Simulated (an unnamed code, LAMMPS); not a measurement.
# Structural relaxation of amorphous 88SiO2-12GeO2 (mol %) (96 atoms), part 4 of 4

Wanted: the relaxed structure of amorphous 88SiO2-12GeO2 (mol %) (96 atoms) and its electronic structure.

unnamed code; Kohn-Sham DFT, PBE, PAW (set soft_2), plane waves.

The cell: 28 Si, 4 Ge and 64 O. The quench rate of 50 K/ps far exceeds what a furnace or splat quench reaches. The starting topology of bonds comes from the classical model. Sampling is at Γ alone, for a cell whose shortest periodic width is 11 Å.

So far. Step 4 (Cell and atoms relaxed): The relaxation changed the energy by -65.8 meV/atom, and atoms moved by 0.30 Å r.m.s., 0.76 Å at most.

## Step 7: Functional HSE06

HSE06 mixes in a quarter of exact exchange at short range, which counters self-interaction, at a higher cost.

This step: Kohn-Sham DFT, HSE06, PAW (set soft_2), plane waves (unnamed code).

input.yaml

```yaml
crystal:
  lattice:
    - [11.59738, 0.15189, -0.29433]
    - [0.15189, 11.05831, -0.0246]
    - [-0.29433, -0.0246, 10.94009]
  atoms:
    [... the 96 atom lines of step 6 ...]
kpoints:
  mp_grid: { grid: [1, 1, 1] }
hamiltonian:
  xc: hse06
scf:
  occupations: { method: fermi_dirac, width: 0.025 }
output:
  forces: true
  stress: true
  populations: true
  dos:
    method: { smearing: { sigma: 0.08 } }
    de: 0.05
    projected: { site_lists: { Ge: [Ge], O: [O], Si: [Si] } }
  eigenvalues: true
```

Command:

```sh
> dft run input.yaml --threads 4 --pin off --max-ram 8192MiB --backend cpu --events-out ev --progress --plain --runs-dir out
```

Numbers of over 12 decimals in the logs are rounded to 6 here.

Log:

```text
Warning: output.stress: scf.convergence.dr2_threshold = 1e-7 eV (the SCF's general default) is looser than the 1.6e-9 eV advised for a printed stress (1e-10 eV for each atom of the cell: 96, of which 16 are counted). What an SCF threshold leaves in a stress goes as its square root, and in the free energy as the threshold itself, and one threshold admits the most on a small cell: [...]
Warning: output.stress: scf.exx.energy_threshold = 1e-6 eV is looser than the 1.6e-7 eV advised for a stress under a hybrid functional (1e-8 eV for each atom of the cell: 96, of which 16 are counted). Every SCF of the exchange loop can meet its threshold on dr2 while the loop round them stops early: [...]
exact exchange: scf.exx.singularity resolves to wigner_seitz, which cuts the screened interaction at the faces of the exchange supercell's Wigner-Seitz cell, so that each pair interacts once, at the shortest of its separations (the periodic images that this leaves out come, [...]
[...]
Crystal: 96 atoms, lattice volume = 1401.823 Å³
Basis set: ecut = 420 eV, 27429 PW (Γ), exchange–correlation on 160×150×150 points (8 copies of the dense FFT grid, shifted against one another)
Bands: 372, of which v1, the nominal top of the filled ones, is band 276 counted from 1 (275 counted from 0)
Symmetry: 1 space group operations
[...]
k-points: 1
[...]
SCF iter   1: F=—  HF=-71383.481502 eV  |F-HF|=—  |Δ(HF+E_count)|=         —  Δρ=3.04e-3  dr2=3.05e-1  ethr=1.77e-3  ⟨swp⟩=15.0  Hψ=2158  notcnv=0
[...]
SCF iter   5: F=-71383.402284 eV  HF=-71383.402216 eV  |F-HF|=6.78e-5  |Δ(HF+E_count)|=   2.79e-4  Δρ=1.63e-4  dr2=1.88e-4  ethr=3.09e-8  ⟨swp⟩=5.0  Hψ=1400  notcnv=0  defer=2
SCF 1 stopped early in 5 iterations: F = -71383.402284 eV  dr2 = 1.88e-4
[...]
Exchange kernel: α = 0.2500, screened, ω = 0.2079 Å⁻¹, Wigner–Seitz truncation, v(0) = 954.6568 eV·Å³, q-mesh 1×1×1, nearest image of the exchange supercell L = 10.94 Å, pair-density grid 60×54×54, without the augmentation charges, whose exchange is taken in its separable form (sized by the pseudopotential files, [...]
Frozen-core exchange: fock
SCF iter   1: F=—  HF=-71394.129243 eV  |F-HF|=—  |Δ(HF+E_count)|=         —  Δρ=7.39e-3  dr2=5.70e-1  ethr=3.41e-7  ⟨swp⟩=18.0  Hψ=2246  notcnv=0
[...]
SCF iter   6: F=—  HF=-71394.093226 eV  |F-HF|=—  |Δ(HF+E_count)|=   4.13e-4  Δρ=1.28e-4  dr2=2.52e-4  ethr=2.04e-7  ⟨swp⟩=5.0  Hψ=815  notcnv=0
SCF iter   7: F=-71394.093160 eV  HF=-71394.093165 eV  |F-HF|=5.44e-6  |Δ(HF+E_count)|=   6.13e-5  Δρ=2.56e-5  dr2=4.44e-5  ethr=3.88e-8  ⟨swp⟩=5.0  Hψ=667  notcnv=0
SCF 2 stopped early in 7 iterations: F = -71394.093160 eV  dr2 = 4.44e-5
  Residual-converged pass: ⟨swp⟩=4.0  Hψ=1086  notcnv=0  max |occ|·‖R‖ = 5.2e-6 eV (tolerance 6.7e-6 eV)  dr2=4.48e-5  dr2_onsite=4.16e-7  max |Δocc| = 0.0e0
hybrid outer 1: dexx = +2.130e-1 eV, tail = 3.51e-4 eV
[...]
Frozen-core exchange: fock
SCF iter   1: F=—  HF=-71394.091756 eV  |F-HF|=—  |Δ(HF+E_count)|=         —  Δρ=5.31e-5  dr2=3.38e-5  ethr=3.18e-7  ⟨swp⟩=20.0  Hψ=1086  notcnv=1
[...]
SCF iter   5: F=-71394.091755 eV  HF=-71394.091755 eV  |F-HF|=3.09e-9  |Δ(HF+E_count)|=   2.64e-8  Δρ=7.88e-7  dr2=1.15e-8  ethr=8.39e-12  ⟨swp⟩=4.0  Hψ=917  notcnv=0  defer=4
SCF 3 converged in 5 iterations: F = -71394.091755 eV  dr2 = 1.15e-8
[...]
hybrid outer 2: dexx = +3.763e-6 eV, tail = 6.02e-8 eV, Δε = 2.81e-3 eV (about 4.59e-5 eV left of the loop's levels), ΔF = 1.70e-2 eV/Å (tail 1.34e-3)
[...]
Frozen-core exchange: fock
SCF iter   1: F=—  HF=-71394.091755 eV  |F-HF|=—  |Δ(HF+E_count)|=         —  Δρ=1.94e-6  dr2=3.32e-8  ethr=5.46e-11  ⟨swp⟩=20.0  Hψ=1497  notcnv=12
[...]
SCF iter   2: F=-71394.091755 eV  HF=-71394.091755 eV  |F-HF|=2.18e-9  |Δ(HF+E_count)|=   7.92e-9  Δρ=4.93e-7  dr2=2.50e-9  ethr=5.89e-12  ⟨swp⟩=4.0  Hψ=829  notcnv=0  defer=1
SCF 4 converged in 2 iterations: F = -71394.091755 eV  dr2 = 2.50e-9
[...]
hybrid SCF converged: 3 outer / 14 inner (+5 warm-up), last move |dexx| = 1.45e-9 eV, tail = 5.58e-9 eV
Stability not checked: this state was not tested for a lower state beside it, because the functional holds exact exchange (a hybrid, or Hartree-Fock), whose exchange loop this test does not read (fock_operator; see scf.lower_state_search)
Free energy (F): -71394.091755 eV
Frozen-core exchange: fock
[...]
Internal energy: -71394.091755 eV  (E = F + TS)
E sigma→0 (E₀):  -71394.091755 eV
Fermi energy:    4.603846 eV
[...]
Σ components = -71394.091755   (vs F -71394.091755, Δ=-1.46e-11)
--- Forces (eV/Å), atoms counted from 1 ---
  atom   1  Si    -0.05589924     0.04006243     0.02603621
  atom   2  Si    -0.03229184     0.02993602    -0.03552474
  atom   3  Si    -0.01635235     0.03534084     0.05787665
  atom   4  Si    -0.02148058    -0.02622363     0.03539249
[...]
atom  96  O      0.19035587    -0.35119308    -0.26164837
  max |Σ_I F_I| component: 2.36e-4 eV/Å
--- Stress (GPa, compression-positive) ---
       -4.988116       0.033011      -0.086452
        0.033015      -4.915408      -0.050292
       -0.086454      -0.050293      -4.944125
  P = ⅓ Tr σ = -4.9492 GPa (-49.492 kbar)
--- Band table (eV) ---
[...]
--- Löwdin populations: 96 sites ---
  site symbol       q [e]
     0     Si      2.1501
     1     Si      2.1267
     2     Si      2.1631
[...]
95      O      6.7884
  spilling = 0.012414 (of n_electrons = 552.000000)
```

Elapsed: 3.6 min, on 4 threads of AMD EPYC 9B14 (Zen 4), shared host; peak memory 4.5 GiB; 14 min of CPU time.

The program notes that the exchange threshold is loose for the stress and the SCF threshold is loose for the stress.

Geometry and reference: those of the single point at the relaxed geometry.

Forces differ from those of the single point at the relaxed geometry by 215 meV/Å r.m.s.; the pressure by -4.9 GPa and the gap by +1.7 eV. It took 3.6 min and 19 cycles; the reference's time can't be set against it, since the two runs asked for unlike analyses.

Read from the output:

```yaml
free_energy: -71394.0918 eV
free_energy_per_atom: -743.6885 eV/atom
scf_cycles: 19
pressure: -4.949 GPa
r_m_s_force_component: 0.215 eV/Å
longest_force: 0.9065 eV/Å
fermi_energy: 4.604 eV
spacing_of_highest_filled_and_lowest_empty_level: 3.197 eV
spilling_of_the_projection: 0.01241
```

Length of the force by element and coordination:

| element | coordination | atoms | mean length of the force (eV/Å) | spread | least | most |
| --- | --- | --- | --- | --- | --- | --- |
| Ge | all | 4 | 0.146 | 0.0193 | 0.117 | 0.170 |
| O | all | 64 | 0.412 | 0.180 | 0.0177 | 0.906 |
| O | 1 | 1 | 0.841 | 0 | 0.841 | 0.841 |
| O | 2 | 62 | 0.406 | 0.175 | 0.0177 | 0.906 |
| O | 3 | 1 | 0.363 | 0 | 0.363 | 0.363 |
| Si | all | 28 | 0.0911 | 0.036 | 0.0349 | 0.176 |

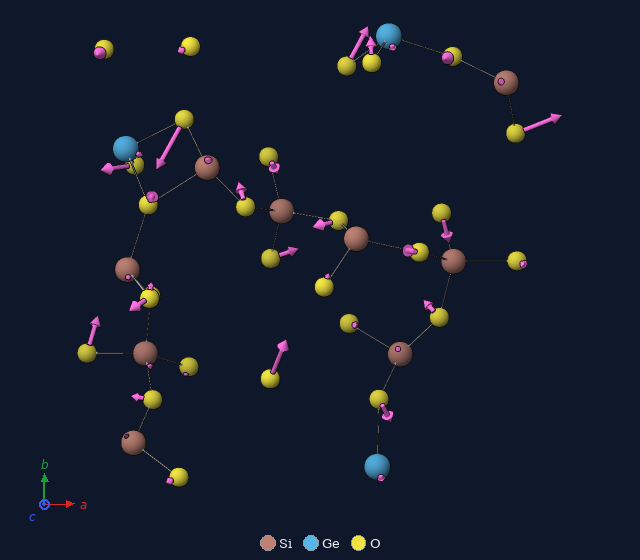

Forces as arrows; the longest in the cell is 0.907 eV/Å. Drawn is a slice 4 Å thick, seen along the normal of the ab plane. Bonds to atoms that aren't drawn are left out.

Löwdin charges by element and coordination (they lack the spilled electrons, 0.071 e an atom on average):

| element | coordination | atoms | mean charge (e) | spread | least | most |
| --- | --- | --- | --- | --- | --- | --- |
| Ge | all | 4 | 1.73 | 0.0287 | 1.69 | 1.77 |
| O | all | 64 | -0.807 | 0.0237 | -0.931 | -0.744 |
| O | 1 | 1 | -0.931 | 0 | -0.931 | -0.931 |
| O | 2 | 62 | -0.806 | 0.017 | -0.827 | -0.744 |
| O | 3 | 1 | -0.756 | 0 | -0.756 | -0.756 |
| Si | all | 28 | 1.84 | 0.0259 | 1.73 | 1.87 |

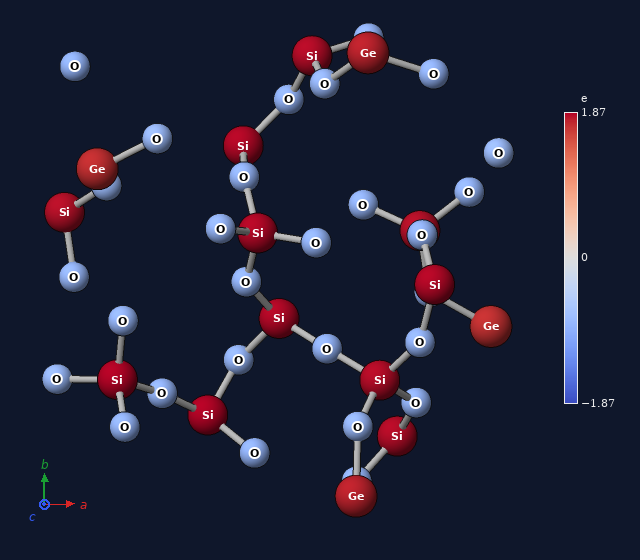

Atoms coloured by Löwdin charge. Drawn is a slice 4 Å thick, seen along the normal of the ab plane. Bonds to atoms that aren't drawn are left out.

States in the cell by windows of 1 eV, zero at the Fermi level; the larger projections on atomic orbitals stand beside the total:

| from (eV) | to (eV) | total | O p | Si p |
| --- | --- | --- | --- | --- |
| -10 | -9 | 44.2 | 34.3 | 6.9 |
| -9 | -8 | 18.0 | 14.3 | 2.1 |
| -8 | -7 | 46.9 | 40.7 | 3.1 |
| -7 | -6 | 75.1 | 69.2 | 2.5 |
| -6 | -5 | 79.0 | 75.3 | 1.4 |
| -5 | -4 | 37.2 | 36.1 | 0.4 |
| -4 | -3 | 2.0 | 1.8 | 0.0 |
| -3 | -2 | 0.0 | 0.0 | 0.0 |
| -2 | -1 | 4.0 | 3.7 | 0.2 |
| -1 | 1 | 0.0 | 0.0 | 0.0 |
| 1 | 2 | 2.0 | 0.4 | 0.1 |
| 2 | 3 | 3.3 | 0.6 | 0.2 |
| 3 | 4 | 6.7 | 1.0 | 1.0 |
| 4 | 5 | 12.4 | 1.2 | 3.2 |

Between -26 and -10 eV lie 204 more states.

The stored curve holds about 510 of the 552 electrons; the rest, give or take the few that broadening carries across the Fermi level, lie in deeper levels below its range.

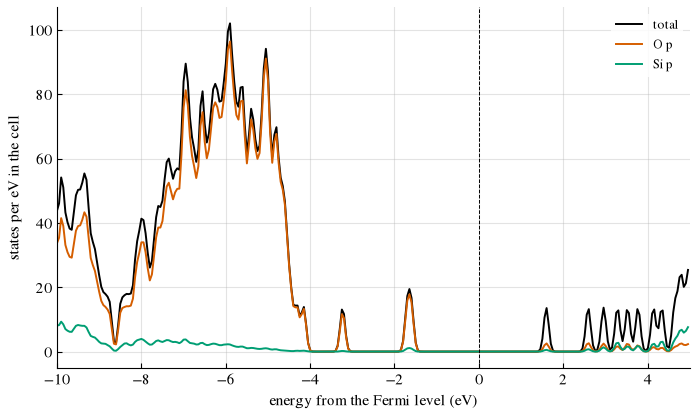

Total and projected density of states, with the broadening of the input.

The levels nearest the highest filled one (over half full), pooled over k-points and spins:

| level less the highest filled one (eV) | occupation |
| --- | --- |
| -2.85 | 2 |
| -2.71 | 2 |
| -2.55 | 2 |
| -1.63 | 2 |
| -0.0964 | 2 |
| 0 | 2 |
| 3.20 | 0 |
| 4.19 | 0 |
| 4.56 | 0 |
| 4.88 | 0 |
| 5.12 | 0 |
| 5.37 | 0 |

## Step 8: Functional r2SCAN (500 eV)

The meta-GGA r2SCAN uses the kinetic energy density as well as the density and its gradient. Besides, the cutoff goes from 420 to 500 eV.

This step: Kohn-Sham DFT, r2SCAN, PAW (set soft_2), plane waves (unnamed code).

Changes to input.yaml since step 7:

```diff
@@ -10,3 +10,3 @@
 hamiltonian:
-  xc: hse06
+  xc: r2scan
 scf:
```

Log:

```text
[...]
Crystal: 96 atoms, lattice volume = 1401.823 Å³
Basis set: ecut = 500 eV, 35597 PW (Γ), exchange–correlation on 360×324×320 points (64 copies of the dense FFT grid, shifted against one another)
Bands: 372, of which v1, the nominal top of the filled ones, is band 276 counted from 1 (275 counted from 0)
Symmetry: 1 space group operations
[...]
k-points: 1
[...]
SCF iter   1: F=—  HF=-71589.756238 eV  |F-HF|=—  |Δ(HF+E_count)|=         —  Δρ=7.66e-3  dr2=1.02e0  dr2_τ=7.44e0  ethr=1.77e-3  ⟨swp⟩=6.0  Hψ=1764  notcnv=0  defer=49
[...]
SCF iter   9: F=—  HF=-71591.980798 eV  |F-HF|=—  |Δ(HF+E_count)|=   9.99e-7  Δρ=4.91e-6  dr2=3.33e-7  dr2_τ=3.03e-8  ethr=5.78e-10  ⟨swp⟩=2.0  Hψ=539  notcnv=0  defer=90
SCF iter  10: F=-71591.980798 eV  HF=-71591.980798 eV  |F-HF|=3.76e-8  |Δ(HF+E_count)|=   1.49e-7  Δρ=1.91e-6  dr2=5.30e-8  dr2_τ=5.68e-9  ethr=1.81e-11  ⟨swp⟩=14.0  Hψ=2320  notcnv=0
SCF 1 converged in 10 iterations: F = -71591.980798 eV  dr2 = 5.30e-8
[...]
SCF converged after 10 iterations
Free energy (F): -71591.980798 eV
[...]
Internal energy: -71591.980798 eV  (E = F + TS)
E sigma→0 (E₀):  -71591.980798 eV
Fermi energy:    4.799870 eV
[...]
Σ components = -71591.980798   (vs F -71591.980798, Δ=0.00e0)
--- Forces (eV/Å), atoms counted from 1 ---
  atom   1  Si    -0.04735060     0.05418524     0.04223186
  atom   2  Si    -0.04046645     0.01641657    -0.04121523
  atom   3  Si     0.02146822     0.03380482     0.03853733
  atom   4  Si    -0.04123009    -0.03083184     0.04144580
[...]
atom  96  O      0.14821888    -0.31657263    -0.21929438
  max |Σ_I F_I| component: 1.05e-4 eV/Å
--- Stress (GPa, compression-positive) ---
       -4.867679       0.030331      -0.063314
        0.030332      -4.836900      -0.048934
       -0.063314      -0.048934      -4.839714
  P = ⅓ Tr σ = -4.8481 GPa (-48.481 kbar)
--- Band table (eV) ---
[...]
--- Löwdin populations: 96 sites ---
  site symbol       q [e]
     0     Si      2.1461
     1     Si      2.1221
     2     Si      2.1584
[...]
95      O      6.7870
  spilling = 0.012221 (of n_electrons = 552.000000)
```

It took 32 s on 4 threads; peak memory 3.8 GiB; 2 min of CPU time.

Geometry and reference: those of the single point at the relaxed geometry.

Forces differ from those of the single point at the relaxed geometry by 175 meV/Å r.m.s.; the pressure by -4.8 GPa and the gap by +0.54 eV. It took 32 s and 10 cycles; the reference's time can't be set against it, since the two runs asked for unlike analyses.

## Step 9: Functional PBEsol

PBEsol restores the gradient expansion of exchange for slowly varying densities and usually gives shorter bonds in solids than PBE.

This step: Kohn-Sham DFT, PBEsol, PAW (set soft_2), plane waves (unnamed code).

Changes to input.yaml since step 8:

```diff
@@ -10,3 +10,3 @@
 hamiltonian:
-  xc: r2scan
+  xc: pbesol
 scf:
```

Log:

```text
[...]
Crystal: 96 atoms, lattice volume = 1401.823 Å³
Basis set: ecut = 420 eV, 27429 PW (Γ), exchange–correlation on 160×150×150 points (8 copies of the dense FFT grid, shifted against one another)
Bands: 372, of which v1, the nominal top of the filled ones, is band 276 counted from 1 (275 counted from 0)
Symmetry: 1 space group operations
[...]
k-points: 1
[...]
SCF iter   1: F=—  HF=-70396.306802 eV  |F-HF|=—  |Δ(HF+E_count)|=         —  Δρ=1.19e-2  dr2=1.70e0  ethr=1.77e-3  ⟨swp⟩=6.0  Hψ=1759  notcnv=0  defer=48
[...]
SCF iter   9: F=—  HF=-70395.798743 eV  |F-HF|=—  |Δ(HF+E_count)|=   1.83e-6  Δρ=4.61e-6  dr2=3.21e-7  ethr=6.57e-10  ⟨swp⟩=2.0  Hψ=558  notcnv=0  defer=90
SCF iter  10: F=-70395.798744 eV  HF=-70395.798744 eV  |F-HF|=4.52e-8  |Δ(HF+E_count)|=   6.47e-7  Δρ=2.23e-6  dr2=7.17e-8  ethr=1.81e-11  ⟨swp⟩=14.0  Hψ=2241  notcnv=0
SCF 1 converged in 10 iterations: F = -70395.798744 eV  dr2 = 7.17e-8
[...]
SCF converged after 10 iterations
Free energy (F): -70395.798744 eV
[...]
Internal energy: -70395.798744 eV  (E = F + TS)
E sigma→0 (E₀):  -70395.798744 eV
Fermi energy:    4.750575 eV
[...]
Σ components = -70395.798744   (vs F -70395.798744, Δ=0.00e0)
--- Forces (eV/Å), atoms counted from 1 ---
  atom   1  Si     0.01170611     0.00701949     0.00087282
  atom   2  Si    -0.02766485    -0.01647244     0.02359030
  atom   3  Si     0.00941453     0.01080145    -0.04530871
  atom   4  Si    -0.00415479     0.02030630    -0.00512242
[...]
atom  96  O      0.05470516    -0.19314859    -0.07193548
  max |Σ_I F_I| component: 5.45e-5 eV/Å
--- Stress (GPa, compression-positive) ---
       -2.591465       0.016917      -0.026034
        0.016918      -2.589966      -0.039691
       -0.026035      -0.039692      -2.557946
  P = ⅓ Tr σ = -2.5798 GPa (-25.798 kbar)
--- Band table (eV) ---
[...]
--- Löwdin populations: 96 sites ---
  site symbol       q [e]
     0     Si      2.2391
     1     Si      2.2148
     2     Si      2.2527
[...]
95      O      6.7372
  spilling = 0.012399 (of n_electrons = 552.000000)
```

It took 15 s on 4 threads; peak memory 1.8 GiB; 54 s of CPU time.

Geometry and reference: those of the single point at the relaxed geometry.

Forces differ from those of the single point at the relaxed geometry by 74 meV/Å r.m.s.; the pressure by -2.6 GPa and the gap by -0.03 eV.

## Step 10: The ladder side by side

Each row is set against the single point at the relaxed geometry (Kohn-Sham DFT, PBE, PAW (set soft_2), plane waves; r.m.s. force component 0.00452 eV/Å). Times are for 4 threads of AMD EPYC 9B14 (Zen 4), shared host. The reference's time includes grids, which some other runs skip.

| run | Δ force, r.m.s. (meV/Å) | Δ pressure (GPa) | Δ gap (eV) | cycles | time | host memory (GiB) |
| --- | --- | --- | --- | --- | --- | --- |
| reference | - | - | - | 10 | 16 s | 1.9 |
| functional HSE06 | 215 | -4.94 | 1.70 | 19 | 3.6 min | 4.5 |
| functional r2SCAN (500 eV) | 175 | -4.84 | 0.538 | 10 | 32 s | 3.8 |
| functional PBEsol | 74.0 | -2.57 | -0.03 | 10 | 15 s | 1.8 |

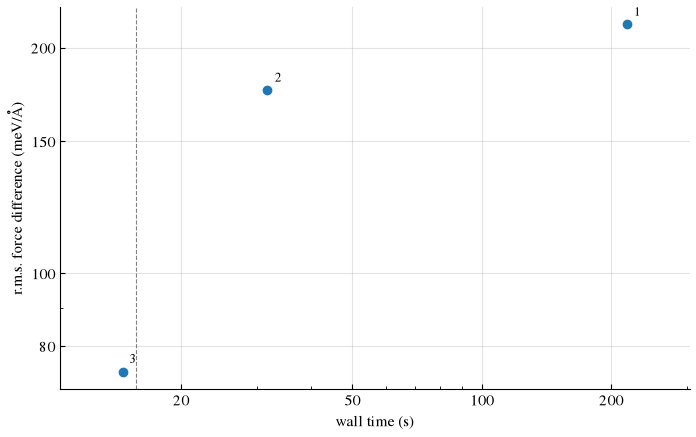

Force difference from the reference against wall time; the dashed line marks the reference's time. Points: 1 functional HSE06; 2 functional r2SCAN (500 eV); 3 functional PBEsol.

## Step 11: Outcome

| Quantity | Value |
| --- | --- |
| energy change in the relaxation | -65.81 meV/atom |
| r.m.s. displacement | 0.297 Å |
| largest displacement | 0.764 Å |
| free energy per atom | -743.5766 eV/atom |
| pressure | -0.01204 GPa |
| r.m.s. force component | 0.00452 eV/Å |
| gap (highest filled to lowest empty level) | 1.493 eV |
| wall time of the 6 DFT runs | 8.9 min |

In words: Relaxation lowers the energy by 65.8 meV/atom and moves atoms by 0.30 Å r.m.s.; the r.m.s. force component goes from 0.84 to 0.0045 eV/Å. Displacements are taken in the final cell, so they leave out its strain. By the final cutoffs 0 of 127 bonded pairs parted and 1 joined. The cell shrank by 4.0 % in volume. First to last step the energy falls by 6.318 eV, across changes of basis; the largest move, 0.76 Å, is that of O39. The O-Ge bonds change most in mean length: from 1.729 Å (spread 0.025) to 1.766 Å (spread 0.053). With the cutoffs above, all Ge atoms have 4, 97 % of O atoms have 2 and all Si atoms have 4 bonded neighbours. 97 % of the oxygens bridge two formers (Si and Ge) and 2 % are non-bridging; 2 % join three. Between filled and empty levels lie 1.49 eV (at Γ alone); a semilocal functional tends to put such gaps too low. In a disordered cell it changes from sample to sample, and tail or defect levels can set it.

Among the changes of functional, dispersion, potentials or spin set against this reference, functional HSE06 moves the forces most, by 215 meV/Å r.m.s. The gap changes by +1.70 eV with HSE06.

**Limits.** The starting topology of bonds comes from the classical model; in DFT 0 of its 127 bonded pairs passed out of the cutoffs and 1 came within them.

[Logs are printed without paths, hosts, clocks, repeated set-up lines and the standing remarks that a program may print on its own settings, such as how far it seeks lower states.]

[Hosts, paths, dates, database ids (printed as entryN), source tags and the programs' standing remarks are cut or masked in the printed files.]
